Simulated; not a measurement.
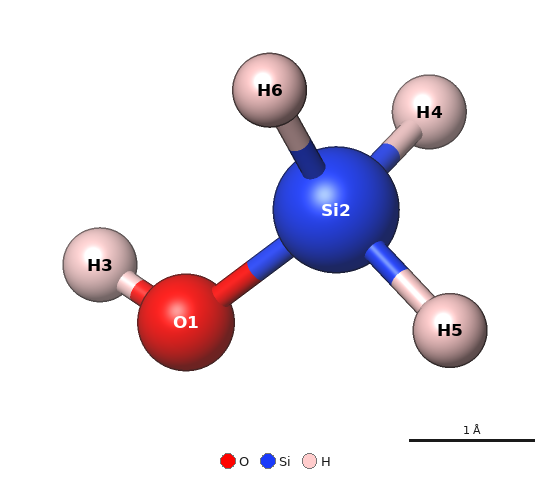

Orthographic view with a scale bar. Computed geometry: PBE0-D4/def2-TZVP optimisation.

Reconstruct the coordinates (Å) as seen: x to the right, y up, z towards the viewer, origin at the mean of the atomic positions.

```xyz
6
H4OSi
O   -0.87  -0.81  -0.48
Si   0.33   0.09   0.20
H   -1.56  -0.35  -0.96
H    1.07   0.88  -0.82
H    1.24  -0.87   0.85
H   -0.20   1.05   1.21
```

Run time: the PBE0-D4/def2-TZVP relaxation behind this (6 atoms in its input) took 2.9 s on 4 threads of AMD EPYC 7R13. The host was shared with other jobs. The program was a development build.
